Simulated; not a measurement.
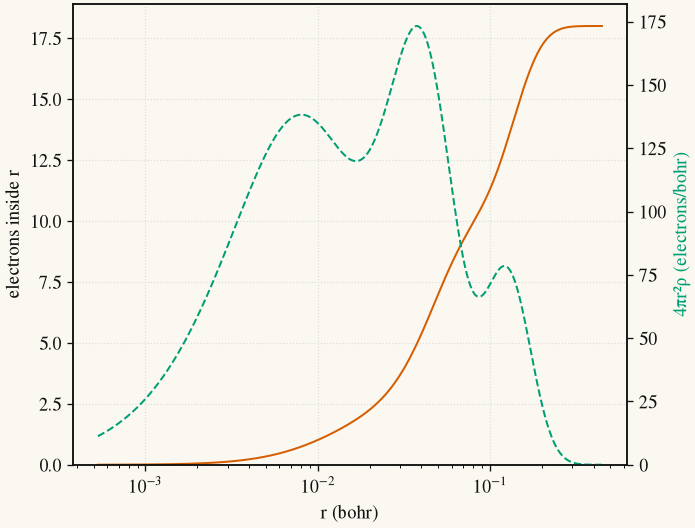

System: the Am⁷⁷⁺ ion, configuration [Ar]. Level of theory: scalar-relativistic Kohn-Sham, PBE, spin-unpolarised, spherical densities, finite nucleus. Computed with the in-house radial solver.

The plot shows the number of electrons inside radius r (solid) and the radial density 4πr²ρ (dashed).

What does the plot show?

The count levels off at 18 electrons. Half of them lie within 0.0675 bohr, 90 % within 0.171 bohr and 99 % within 0.246 bohr. The radial density has minima at 0.0167 and 0.0865 bohr, where the count stands at 1.8 and 10.4; these part the shells that the density resolves.

The run behind this needed 0.04 s (wall time) on one thread (processor not recorded).
